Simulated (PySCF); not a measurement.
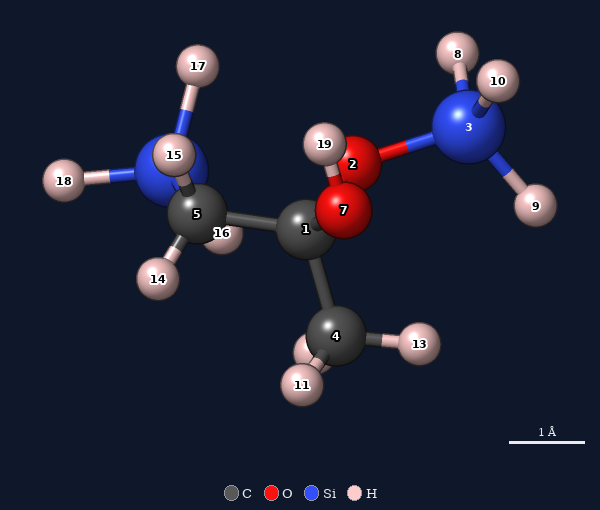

Fig. 1: The structure as given in the input (ball-and-stick view, seen at a tilt; atoms are numbered from 1 in the order of the input). Bond lengths as drawn: C–C 1.49 to 1.52 Å, C–H 1.05 to 1.13 Å, C–O 1.41 to 1.43 Å, C–Si 1.90 Å, H–O 0.96 Å, H–Si 1.43 to 1.48 Å and O–Si 1.64 Å.

# C$_{3}$H$_{12}$O$_{2}$Si$_{2}$: geometry relaxation

C$_{3}$H$_{12}$O$_{2}$Si$_{2}$, computed with PBE0-D3(BJ)/def2-SVP geometry optimisation, gas phase (PySCF 2.14.0).

Input
```
{"job": {"xc": "PBE0", "basis": "def2-SVP", "d3": "d3bj", "grid": 2, "kind": "geom", "shake": 0.01}, "charge": 0, "multiplicity": 1}
C      0.495231     0.250944    -0.433700
O     -0.555432     0.487808     0.503327
Si    -1.500246     1.810350     0.695016
C     -0.095660    -0.021451    -1.810473
C      1.280172    -0.908412     0.085579
Si     0.115413    -1.999235     1.123017
O      1.243962     1.440434    -0.588458
H     -2.159524     1.411814     1.911278
H     -2.380462     2.023400    -0.415532
H     -0.673755     3.015770     0.908705
H      0.659627    -0.206454    -2.513177
H     -0.765394    -0.894731    -1.733322
H     -0.737125     0.844484    -2.144381
H      1.744430    -1.430163    -0.717038
H      2.076675    -0.534878     0.738852
H     -1.124266    -2.256719     0.412526
H     -0.127056    -1.403959     2.435922
H      0.822137    -3.271345     1.316739
H      1.660350     1.640156     0.253325
```

The first line tells a small driver script what to run in PySCF; the rest is the geometry in Å.

Launched with:
```bash
OMP_NUM_THREADS=1 python <driver script> task.json out
```

The program's output
```
step   0  E = -850.06615167  max force = 0.044612
step   1  E = -850.07821780  max force = 0.004366
step   2  E = -850.07883167  max force = 0.002408
step   3  E = -850.07963037  max force = 0.003753
step   4  E = -850.07999320  max force = 0.004421
step   5  E = -850.08024409  max force = 0.002032
step   6  E = -850.08033340  max force = 0.000792
step   7  E = -850.08036448  max force = 0.000737
step   8  E = -850.08038389  max force = 0.000738
step   9  E = -850.08039507  max force = 0.000415
optimisation converged
```

Trajectory as extended XYZ (Å, eV, eV/Å), 10 frames, from step=0 to step=9
```
19
Properties=species:S:1:pos:R:3:forces:R:3 step=0 energy=-23131.47820
C     0.4952    0.2509   -0.4337   -0.5273   1.5715  -0.8055
O    -0.5554    0.4878    0.5033    1.1517  -1.1712  -0.4691
Si   -1.5003    1.8103    0.6950    0.6586   0.5009   0.4417
C    -0.0957   -0.0215   -1.8105   -2.2940   0.6795   1.3372
C     1.2802   -0.9084    0.0856   -0.5322   0.1667   1.2430
Si    0.1154   -1.9992    1.1230    0.8405   0.2936  -0.2387
O     1.2440    1.4404   -0.5885   -0.2502  -0.4639  -0.1280
H    -2.1595    1.4118    1.9113   -0.8041   0.0714   0.8127
H    -2.3805    2.0234   -0.4155   -0.8427   0.2264  -0.9079
H    -0.6738    3.0158    0.9087    0.0637   0.3485   0.0773
H     0.6596   -0.2064   -2.5132    1.3926  -0.2694  -1.3315
H    -0.7654   -0.8947   -1.7333    0.1379   0.0256  -0.1183
H    -0.7371    0.8445   -2.1444    0.6607  -0.6021   0.2411
H     1.7444   -1.4302   -0.7170    0.6219  -0.7302  -0.9144
H     2.0767   -0.5349    0.7389    0.1918  -0.0388   0.2282
H    -1.1243   -2.2567    0.4125   -0.6853  -0.1900  -0.3522
H    -0.1271   -1.4040    2.4359   -0.1239   0.1668   0.5090
H     0.8221   -3.2713    1.3167    0.1909  -0.5952   0.1465
H     1.6603    1.6402    0.2533    0.1493   0.0099   0.2288
19
Properties=species:S:1:pos:R:3:forces:R:3 step=1 energy=-23131.80653
C     0.4649    0.2828   -0.4495   -0.0747   0.0100  -0.0624
O    -0.5518    0.5176    0.5085   -0.1238   0.1459   0.2156
Si   -1.5007    1.8857    0.7214    0.2245  -0.0949  -0.0294
C    -0.1570   -0.0109   -1.8027    0.0800  -0.2239   0.1307
C     1.2684   -0.9020    0.0925   -0.0066  -0.0757   0.0092
Si    0.2071   -2.0987    1.1162    0.0331   0.0893  -0.0413
O     1.2410    1.4293   -0.6166    0.0218   0.0547   0.0292
H    -2.3086    1.6009    1.9320   -0.0446  -0.0318   0.0731
H    -2.4039    2.1192   -0.4337   -0.0775   0.0411  -0.1566
H    -0.6749    3.1087    0.9469    0.0079  -0.0058   0.0187
H     0.6289   -0.2066   -2.5425    0.0203   0.0310  -0.0522
H    -0.8139   -0.8867   -1.7334   -0.0203  -0.0543   0.0075
H    -0.7516    0.8432   -2.1328   -0.1000   0.2187  -0.0977
H     1.7650   -1.4296   -0.7352    0.0836   0.0019   0.0155
H     2.0660   -0.5238    0.7548    0.0186  -0.0288   0.0249
H    -1.0658   -2.4142    0.4081   -0.0590  -0.0298  -0.0102
H    -0.0773   -1.5415    2.4689   -0.0239  -0.0096   0.0162
H     0.9494   -3.3850    1.3073    0.0520  -0.0007  -0.0248
H     1.6929    1.6089    0.2182   -0.0113  -0.0372  -0.0663
19
Properties=species:S:1:pos:R:3:forces:R:3 step=2 energy=-23131.82324
C     0.4437    0.2804   -0.4373   -0.0307   0.0198  -0.0686
O    -0.5708    0.5266    0.5239    0.0310  -0.0648   0.1238
Si   -1.4847    1.9176    0.7125    0.0532  -0.0056  -0.0582
C    -0.1838   -0.0271   -1.7857   -0.0661  -0.0356   0.0357
C     1.2661   -0.8948    0.1049   -0.0799   0.0316   0.0016
Si    0.2246   -2.1231    1.1050    0.0208  -0.0092  -0.0117
O     1.2122    1.4306   -0.6195    0.0099   0.0449  -0.0297
H    -2.3502    1.6426    1.8908   -0.0085  -0.0060  -0.0072
H    -2.3328    2.1935   -0.4859    0.0103   0.0178  -0.0141
H    -0.6296    3.1103    0.9865   -0.0108   0.0018   0.0246
H     0.5991   -0.2182   -2.5316    0.0041   0.0173  -0.0108
H    -0.8350   -0.9087   -1.7084    0.0046   0.0080  -0.0058
H    -0.7863    0.8302   -2.1216    0.0343  -0.0283   0.0044
H     1.7857   -1.4080   -0.7184    0.0306   0.0270   0.0015
H     2.0520   -0.5089    0.7776   -0.0148  -0.0116   0.0355
H    -1.0350   -2.4767    0.3842   -0.0059   0.0020   0.0067
H    -0.0909   -1.5955    2.4636   -0.0167  -0.0023  -0.0079
H     1.0155   -3.3837    1.2817    0.0118   0.0047  -0.0078
H     1.6781    1.6104    0.2061    0.0227  -0.0113  -0.0121
19
Properties=species:S:1:pos:R:3:forces:R:3 step=3 energy=-23131.84497
C     0.4003    0.2776   -0.4264    0.0404  -0.0470  -0.0116
O    -0.6037    0.5309    0.5458    0.1401  -0.1930  -0.0269
Si   -1.4372    1.9698    0.7107   -0.1534   0.1554  -0.0904
C    -0.2412   -0.0751   -1.7576   -0.1210   0.1284  -0.0663
C     1.2558   -0.8663    0.1292   -0.0437   0.0951  -0.0462
Si    0.2561   -2.1601    1.0802    0.0149  -0.1166   0.0185
O     1.1472    1.4382   -0.6488   -0.0682   0.0179  -0.0710
H    -2.4463    1.6950    1.7746    0.0348   0.0225  -0.0638
H    -2.1242    2.3714   -0.5637    0.0682  -0.0300   0.1358
H    -0.5451    3.0837    1.1498   -0.0105   0.0062   0.0262
H     0.5346   -0.2589   -2.5146   -0.0112  -0.0133   0.0395
H    -0.8736   -0.9689   -1.6552    0.0250   0.0563  -0.0075
H    -0.8627    0.7696   -2.1066    0.0895  -0.1677   0.0786
H     1.8273   -1.3451   -0.6813   -0.0136   0.0292  -0.0117
H     2.0062   -0.4577    0.8298   -0.0543   0.0102   0.0450
H    -0.9618   -2.5863    0.3217    0.0410   0.0317   0.0179
H    -0.1370   -1.6829    2.4375    0.0027   0.0094  -0.0212
H     1.1339   -3.3641    1.2517   -0.0380   0.0024   0.0144
H     1.6495    1.6265    0.1518    0.0573   0.0026   0.0407
19
Properties=species:S:1:pos:R:3:forces:R:3 step=4 energy=-23131.85484
C     0.3382    0.2697   -0.4182    0.0124  -0.0799   0.0558
O    -0.6581    0.5328    0.5595    0.1553  -0.2062  -0.1317
Si   -1.3706    2.0375    0.7121   -0.2067   0.2273  -0.1030
C    -0.3156   -0.1388   -1.7264   -0.0827   0.1567  -0.1184
C     1.2366   -0.8271    0.1580    0.0087   0.1010  -0.0528
Si    0.3058   -2.2113    1.0479    0.0138  -0.1376   0.0196
O     1.0492    1.4456   -0.6902   -0.0191   0.0335  -0.0221
H    -2.5640    1.7948    1.5745    0.0499   0.0342  -0.0405
H    -1.7919    2.6057   -0.6139    0.0092  -0.0749   0.1749
H    -0.4721    3.0178    1.3930    0.0160  -0.0024   0.0063
H     0.4532   -0.3176   -2.4924   -0.0165  -0.0393   0.0498
H    -0.9211   -1.0456   -1.5906    0.0100   0.0472  -0.0098
H    -0.9624    0.6805   -2.0888    0.0775  -0.1570   0.1011
H     1.8764   -1.2504   -0.6328   -0.0407   0.0182  -0.0191
H     1.9264   -0.3844    0.9002   -0.0704   0.0240   0.0338
H    -0.8431   -2.7226    0.2358    0.0455   0.0355   0.0139
H    -0.1882   -1.7956    2.3918    0.0171   0.0255  -0.0144
H     1.2778   -3.3381    1.2346   -0.0539  -0.0027   0.0203
H     1.6014    1.6442    0.0743    0.0747  -0.0033   0.0362
19
Properties=species:S:1:pos:R:3:forces:R:3 step=5 energy=-23131.86167
C     0.3566    0.2721   -0.4213    0.0027  -0.0327   0.0533
O    -0.6411    0.5328    0.5538    0.0610  -0.0939  -0.0614
Si   -1.3923    2.0221    0.7096   -0.0560   0.1045  -0.0181
C    -0.2970   -0.1208   -1.7341   -0.0144   0.0669  -0.0552
C     1.2423   -0.8348    0.1521    0.0094   0.0335  -0.0344
Si    0.2945   -2.2039    1.0529    0.0097  -0.0570   0.0100
O     1.0806    1.4432   -0.6796   -0.0292   0.0184  -0.0204
H    -2.5305    1.7700    1.6374    0.0180   0.0085  -0.0218
H    -1.9020    2.5434   -0.5973    0.0112  -0.0304   0.0589
H    -0.4863    3.0420    1.3193   -0.0025  -0.0037   0.0032
H     0.4716   -0.3069   -2.4975   -0.0077  -0.0208   0.0210
H    -0.9123   -1.0209   -1.6043    0.0006   0.0172  -0.0003
H    -0.9355    0.7032   -2.0891    0.0239  -0.0586   0.0367
H     1.8709   -1.2671   -0.6423   -0.0108   0.0177  -0.0081
H     1.9372   -0.3961    0.8914   -0.0424   0.0087   0.0300
H    -0.8657   -2.6921    0.2462    0.0151   0.0160   0.0018
H    -0.1836   -1.7649    2.3948    0.0089   0.0134  -0.0061
H     1.2368   -3.3529    1.2476   -0.0235   0.0001   0.0074
H     1.6335    1.6289    0.0888    0.0262  -0.0080   0.0036
19
Properties=species:S:1:pos:R:3:forces:R:3 step=6 energy=-23131.86410
C     0.3505    0.2709   -0.4214   -0.0081  -0.0039   0.0407
O    -0.6467    0.5323    0.5518   -0.0105  -0.0026  -0.0320
Si   -1.3863    2.0306    0.7110    0.0252   0.0131   0.0273
C    -0.3032   -0.1281   -1.7322    0.0164  -0.0032  -0.0058
C     1.2401   -0.8272    0.1580    0.0282  -0.0142  -0.0215
Si    0.2998   -2.2125    1.0446   -0.0041  -0.0009   0.0024
O     1.0717    1.4436   -0.6853   -0.0099   0.0122  -0.0012
H    -2.5326    1.7853    1.6280   -0.0017  -0.0041   0.0024
H    -1.8841    2.5619   -0.5912   -0.0073  -0.0018  -0.0138
H    -0.4748    3.0368    1.3354   -0.0033  -0.0029  -0.0042
H     0.4640   -0.3211   -2.4945   -0.0003  -0.0077   0.0030
H    -0.9186   -1.0266   -1.5960   -0.0084  -0.0013   0.0010
H    -0.9433    0.6912   -2.0873   -0.0077   0.0095  -0.0036
H     1.8844   -1.2457   -0.6309    0.0070   0.0111   0.0019
H     1.9139   -0.3807    0.9119   -0.0188   0.0018   0.0176
H    -0.8441   -2.7074    0.2210   -0.0035  -0.0001  -0.0028
H    -0.2004   -1.7729    2.3780    0.0046   0.0034   0.0013
H     1.2453   -3.3545    1.2550   -0.0017  -0.0012  -0.0009
H     1.6423    1.6215    0.0723    0.0039  -0.0072  -0.0118
19
Properties=species:S:1:pos:R:3:forces:R:3 step=7 energy=-23131.86495
C     0.3444    0.2700   -0.4206   -0.0046   0.0078   0.0164
O    -0.6532    0.5332    0.5501   -0.0335   0.0312  -0.0148
Si   -1.3795    2.0388    0.7132    0.0379  -0.0297   0.0265
C    -0.3081   -0.1361   -1.7300    0.0116  -0.0276   0.0164
C     1.2383   -0.8208    0.1645    0.0218  -0.0217  -0.0105
Si    0.3026   -2.2192    1.0367   -0.0084   0.0164  -0.0034
O     1.0623    1.4442   -0.6908   -0.0009   0.0051   0.0065
H    -2.5312    1.7992    1.6243   -0.0058  -0.0048   0.0096
H    -1.8697    2.5779   -0.5877   -0.0091   0.0079  -0.0260
H    -0.4620    3.0336    1.3461    0.0000   0.0009  -0.0057
H     0.4591   -0.3356   -2.4902    0.0025  -0.0009  -0.0050
H    -0.9251   -1.0327   -1.5888   -0.0073  -0.0032   0.0008
H    -0.9481    0.6810   -2.0889   -0.0086   0.0256  -0.0146
H     1.8979   -1.2268   -0.6182    0.0113   0.0056   0.0065
H     1.8932   -0.3688    0.9317   -0.0050   0.0004   0.0076
H    -0.8273   -2.7211    0.1984   -0.0069  -0.0051  -0.0005
H    -0.2162   -1.7832    2.3640    0.0017  -0.0020   0.0034
H     1.2539   -3.3539    1.2573    0.0059  -0.0015  -0.0035
H     1.6467    1.6176    0.0573   -0.0025  -0.0045  -0.0097
19
Properties=species:S:1:pos:R:3:forces:R:3 step=8 energy=-23131.86547
C     0.3389    0.2693   -0.4199    0.0083   0.0098  -0.0037
O    -0.6603    0.5348    0.5474   -0.0360   0.0312  -0.0012
Si   -1.3737    2.0462    0.7148    0.0264  -0.0380   0.0125
C    -0.3110   -0.1432   -1.7288    0.0013  -0.0259   0.0218
C     1.2361   -0.8155    0.1713    0.0027  -0.0136  -0.0003
Si    0.3032   -2.2248    1.0296   -0.0033   0.0153  -0.0063
O     1.0548    1.4443   -0.6946    0.0025  -0.0008   0.0043
H    -2.5244    1.8127    1.6292   -0.0036  -0.0022   0.0083
H    -1.8651    2.5893   -0.5846   -0.0051   0.0083  -0.0166
H    -0.4475    3.0334    1.3463    0.0013   0.0035  -0.0041
H     0.4575   -0.3502   -2.4857    0.0026   0.0016  -0.0066
H    -0.9319   -1.0366   -1.5841   -0.0037  -0.0010   0.0013
H    -0.9477    0.6741   -2.0938   -0.0019   0.0212  -0.0138
H     1.9104   -1.2105   -0.6044    0.0097   0.0001   0.0069
H     1.8737   -0.3593    0.9507    0.0030   0.0000  -0.0002
H    -0.8147   -2.7338    0.1795   -0.0058  -0.0040   0.0018
H    -0.2309   -1.7947    2.3527   -0.0006  -0.0037   0.0030
H     1.2611   -3.3526    1.2569    0.0062  -0.0008  -0.0036
H     1.6494    1.6143    0.0461   -0.0040  -0.0011  -0.0037
19
Properties=species:S:1:pos:R:3:forces:R:3 step=9 energy=-23131.86578
C     0.3356    0.2690   -0.4197    0.0175   0.0055  -0.0142
O    -0.6664    0.5367    0.5439   -0.0199   0.0130   0.0054
Si   -1.3702    2.0514    0.7153    0.0065  -0.0213  -0.0003
C    -0.3113   -0.1479   -1.7288   -0.0067  -0.0104   0.0117
C     1.2337   -0.8124    0.1770   -0.0128   0.0014   0.0055
Si    0.3020   -2.2287    1.0250    0.0034   0.0044  -0.0048
O     1.0511    1.4439   -0.6969    0.0000  -0.0057   0.0013
H    -2.5149    1.8229    1.6390    0.0000   0.0007   0.0029
H    -1.8694    2.5955   -0.5818    0.0001   0.0038  -0.0021
H    -0.4353    3.0356    1.3385    0.0014   0.0033  -0.0014
H     0.4590   -0.3628   -2.4819    0.0009   0.0002  -0.0032
H    -0.9379   -1.0370   -1.5820   -0.0008   0.0018   0.0011
H    -0.9417    0.6717   -2.1009    0.0046   0.0067  -0.0059
H     1.9189   -1.2006   -0.5924    0.0048  -0.0028   0.0039
H     1.8593   -0.3536    0.9647    0.0053   0.0001  -0.0034
H    -0.8086   -2.7424    0.1681   -0.0028  -0.0002   0.0024
H    -0.2415   -1.8048    2.3464   -0.0016  -0.0025   0.0012
H     1.2654   -3.3515    1.2546    0.0022   0.0001  -0.0022
H     1.6502    1.6123    0.0403   -0.0022   0.0020   0.0021
```

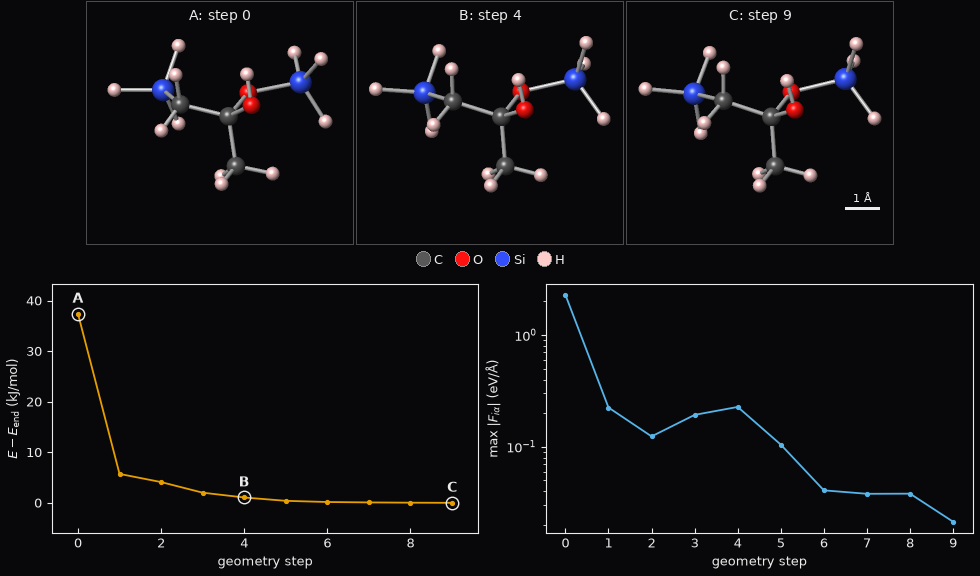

Fig. 2: Frames of the relaxation (ball-and-stick view, seen at a tilt) above the curves, on which the letters mark them (steps are counted from 0).

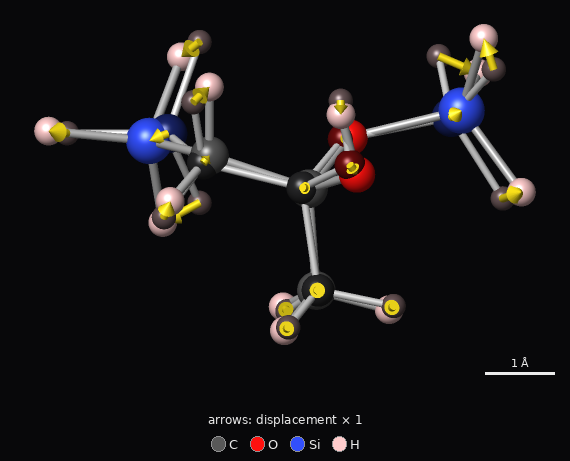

Fig. 3: Start (faint) and end (solid) with the displacements as yellow arrows, at true length (ball-and-stick view, seen at a tilt). The two geometries are laid on each other by the best rigid fit. The largest move after the best rigid fit is that of H9, 0.80 Å. Largest moves by element: H 0.80 Å, Si 0.30 Å, C 0.25 Å, O 0.21 Å. Distances before and after: Si3–H9 1.433 → 1.493 Å, C4–H11 1.048 → 1.098 Å, Si3–H8 1.440 → 1.489 Å, O2–Si3 1.637 → 1.679 Å. Among the angles that change: C1–O2–Si3 129.5° → 122.5°, O2–Si3–H8 98.0° → 104.3°, C1–C5–Si6 108.2° → 114.5°. The energy falls by 37.4 kJ/mol in 9 geometry steps. The largest force component goes from 2.3 to 0.021 eV/Å. (Atoms are counted from 1 in the order of the input.)

Results in brief

```csv
quantity,value
outcome,converged
total energy,−850.080395 hartree
dipole moment,1.27 D
point group,C1
hardware,"1 CPU thread, shared host"
wall time,4.2 min
peak memory,0.82 GiB
```

Hardware: one thread of Arm Neoverse V1. The machine was shared with other jobs.
